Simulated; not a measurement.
# Current across vacuum gaps: Tc(0001) / 4.75 Å vacuum / Tc(0001) and others, part 2 of 2

Aim: how fast does the conductance fall with the vacuum gap, starting from Tc(0001) / 4.75 Å vacuum / Tc(0001)?

unnamed code; plane-wave DFT, LDA, PAW files; density and current solved under bias between two reservoirs (Landauer), atoms on ideal sites.

So far, I/V at the lowest positive bias, per cell (G₀): step 2 (gap of 4.75 Å) 0.0937; step 3 (another cell, gap 6.5 A, plane to plane) 0.0139.

### 4. The sweep at 3.25 Å, gap 3.25 A, plane to plane

The electrodes are moved to 3.25 Å; the physical settings stay.

The cell differs from the one that the last finished run ended in (c 68.878 → 65.628 Å).

input.yaml reads:

```yaml
crystal:
  lattice:
    - [2.74, 0.0, 0.0]
    - [-1.37, 2.3729096064, 0.0]
    - [0.0, 0.0, 65.628]
  atoms:
    - { symbol: Tc, position: [0.3333333333, 0.6666666667, 0.1066617907] }
    - { symbol: Tc, position: [0.6666666667, 0.3333333333, 0.1401688304] }
    - { symbol: Tc, position: [0.3333333333, 0.6666666667, 0.1736758701] }
    - { symbol: Tc, position: [0.6666666667, 0.3333333333, 0.2071829097] }
    - { symbol: Tc, position: [0.3333333333, 0.6666666667, 0.2406899494] }
    - { symbol: Tc, position: [0.6666666667, 0.3333333333, 0.2741969891] }
    - { symbol: Tc, position: [0.3333333333, 0.6666666667, 0.3077040288] }
    - { symbol: Tc, position: [0.6666666667, 0.3333333333, 0.3412110684] }
    - { symbol: Tc, position: [0.3333333333, 0.6666666667, 0.3747181081] }
    - { symbol: Tc, position: [0.6666666667, 0.3333333333, 0.4082251478] }
    - { symbol: Tc, position: [0.3333333333, 0.6666666667, 0.4417321875] }
    - { symbol: Tc, position: [0.6666666667, 0.3333333333, 0.4752392272] }
    - { symbol: Tc, position: [0.6666666667, 0.3333333333, 0.5247607728] }
    - { symbol: Tc, position: [0.3333333333, 0.6666666667, 0.5582678125] }
    - { symbol: Tc, position: [0.6666666667, 0.3333333333, 0.5917748522] }
    - { symbol: Tc, position: [0.3333333333, 0.6666666667, 0.6252818919] }
    - { symbol: Tc, position: [0.6666666667, 0.3333333333, 0.6587889316] }
    - { symbol: Tc, position: [0.3333333333, 0.6666666667, 0.6922959712] }
    - { symbol: Tc, position: [0.6666666667, 0.3333333333, 0.7258030109] }
    - { symbol: Tc, position: [0.3333333333, 0.6666666667, 0.7593100506] }
    - { symbol: Tc, position: [0.6666666667, 0.3333333333, 0.7928170903] }
    - { symbol: Tc, position: [0.3333333333, 0.6666666667, 0.8263241299] }
    - { symbol: Tc, position: [0.6666666667, 0.3333333333, 0.8598311696] }
    - { symbol: Tc, position: [0.3333333333, 0.6666666667, 0.8933382093] }
kpoints:
  mp_grid: { grid: [8, 8, 1] }
hamiltonian:
  xc: lda
scf:
  occupations: { method: fermi_dirac, width: 0.1 }
  max_iter: 80
output:
  current_voltage:
    leads: [[5, 7], [17, 19]]
    bias: [0.6]
    kmesh: [24, 24]
    de: 0.036
    electrode_ends: [11, 12]
  write_potential: true
  write_density: true
  volumetric_format: npy
```

Started as:

```
$ dft run input.yaml --threads 4 --pin off --max-ram 15360MiB --backend cpu --events-out ev --progress --plain --runs-dir out
```

Numbers of over 12 decimals in the logs are rounded to 6 here.

The program printed:

```text
[...]
Crystal: 24 atoms, lattice volume = 426.698 Å³
Basis set: ecut = 500 eV, 10535 PW (Γ)
Bands: 216, of which v1, the nominal top of the filled ones, is band 180 counted from 1 (179 counted from 0)
Symmetry: 12 space group operations
[...]
k-points: 10 of 64 (time reversal used)
[...]
k-point 2: bands = [... 176 lower, 16.3081, 16.3241, 16.4014, 16.4159, 16.6402, 16.6567, 16.7910, 16.8799, ... 32 higher]
  k-point 9: bands = [... 176 lower, 16.6952, 16.7208, 16.7930, 16.8226, 16.9640, 17.0029, 17.2797, 17.3384, ... 32 higher]
--- Current–voltage curve ---
[...]
electrodes : end at 31.19 and 34.44 Å
  density    : 347 bands, filled at a thermal energy of 1.000e-1 eV; current at 300 K
[...]
At 0 V the conductance is 3.5572e-5 S, 5.4711e14 S/m².
[key lines of the parts left out:]
SCF converged after 10 iterations
Free energy (F): -126746.561490 eV
Fermi energy:    16.843029 eV
```

Run time: 12 min. Hardware: 4 threads of Arm Neoverse V1, shared host; peak memory 4.4 GiB; 36 min of CPU time.

This step gave:

* free energy: -126746.5615 eV
* energy at zero smearing: -126746.1580 eV
* Fermi energy: 16.84 eV
* conductance at 0 V: 5.47e14 S/m²
* conductance at 0 V per cell: 0.4591 G₀
* current at 0.6 V: 1.93e-5 A
* voltage drop at 0.6 V: 0.4296 V
* I/V at the lowest positive bias, per cell: 0.4151 G₀

Cell area 6.502 Å². Table of current through one cell, I by bias:

```csv
bias (V),"current through one cell, I (μA)"
0.000,0
0.600,19.3
```

I/V at 0.6 V is 0.4151 G0 per cell, against 0.01388 at 6.5 Å.

By hand for the two widest gaps: β = ln(0.0937/0.0139) / (6.5 − 4.75) Å = 1.09 Å⁻¹, and ħ²β²/8m = 0.9525 eV Å² × β² = 1.13 eV.

### 5. All levels side by side

Times are for 4 threads of Arm Neoverse V1, shared host. Results by setting:

```csv
no.,"gap (A, plane to plane)","I/V at the lowest positive bias, per cell (G₀)",current at 0.6 V (A),time,memory (GiB)
1,3.25,0.4151,1.93e-5,12 min,4.4
2,4.75,0.09370,4.36e-6,11 min,4.9
3,6.5,0.01388,6.45e-7,11 min,4.7
```

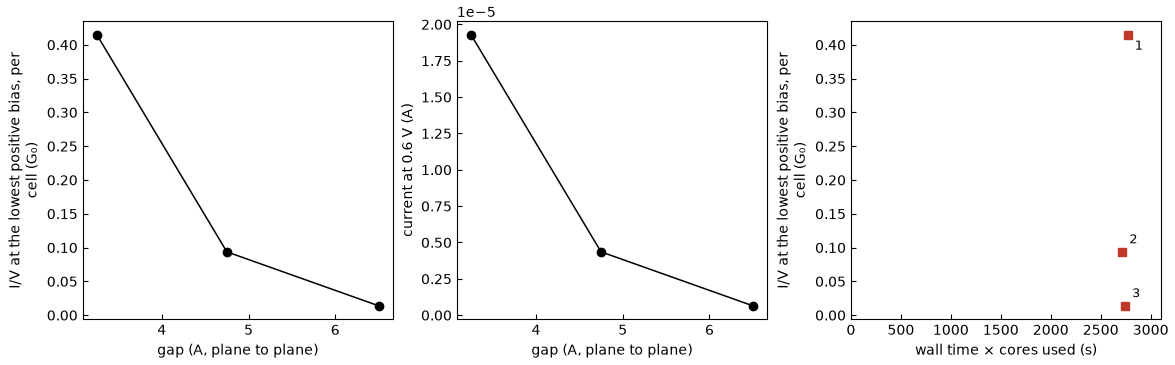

The series as plots; the last panel sets the first result against cost, with the runs numbered as in the table.

The runs together. The transmission per spin at 0 V, zone mean by energy, zero at the Fermi level:

```csv
energy (eV),3.25,4.75,6.5
-0.288,0.528,0.117,0.0285
-0.252,0.509,0.0882,0.0260
-0.216,0.511,0.0897,0.0266
-0.180,0.490,0.107,0.0174
-0.144,0.484,0.132,0.0148
-0.108,0.467,0.163,0.0107
-0.072,0.477,0.144,0.00982
-0.036,0.478,0.127,0.0228
0.000,0.455,0.154,0.0301
0.036,0.439,0.161,0.0586
0.072,0.415,0.160,0.0241
0.108,0.434,0.154,0.0264
0.144,0.443,0.161,0.0301
0.180,0.440,0.172,0.0131
0.216,0.419,0.161,0.0103
0.252,0.425,0.197,0.0101
0.288,0.396,0.191,0.0348
```

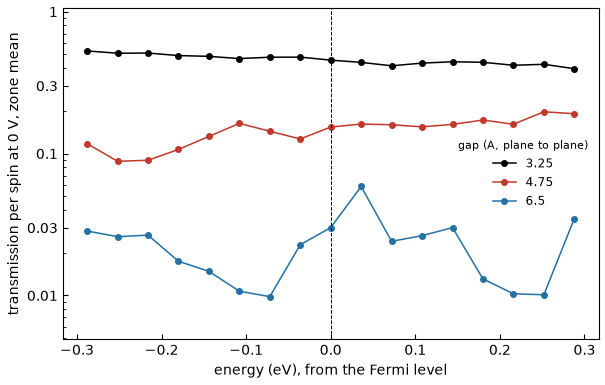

Transmission per spin at 0 V, zone mean, plotted against energy.

### 6. Outcome

* I/V at 0.6 V, gap 3.25 Å: 0.4151 G0 per cell
* I/V at 0.6 V, gap 4.75 Å: 0.09370 G0 per cell
* I/V at 0.6 V, gap 6.5 Å: 0.01388 G0 per cell
* decay constant β over all gaps: 1.05 Å⁻¹
* decay constant β between the two widest gaps: 1.09 Å⁻¹
* apparent barrier ħ²β²/8m from the widest gaps: 1.13 eV

In words: Between the two widest gaps the current (at 0.6 V) falls by a factor of 3.0 per ångström (β = 1.1 Å⁻¹), an apparent barrier of 1.1 eV. The gaps are counted from plane to plane of nuclei. Over all gaps β is 1.0 Å⁻¹, lower, since the current saturates towards contact (0.42 G0 per cell at 3.25 Å). That is far under a work function; overlap of the surface potentials can't be assumed to explain it, and resonant states of the two faces may carry the current. The conductance at 0 V is 1.6 times I/V at 4.75 Å and 2.3 times I/V at 6.5 Å. At 6.5 Å the 0 V transmission averaged over ±0.3 eV is 0.023; the step from there to 0.014 is the change of the transmission under bias. The decay is taken from the current. At 0.6 V the share of the bias that falls between the cuts in the two leads rises from 72 % at 3.25 Å to 98.6 % at 6.5 Å. On every other k-point the current at 6.5 Å differs by up to 18 % (at 0.6 V), so the mesh isn't converged.

[Logs are printed without paths, hosts, clocks, repeated set-up lines and the standing remarks that a program may print on its own settings, such as how far it seeks lower states.]

[Hosts, paths, dates, database ids (printed as entryN), source tags and the programs' standing remarks are cut or masked in the printed files.]
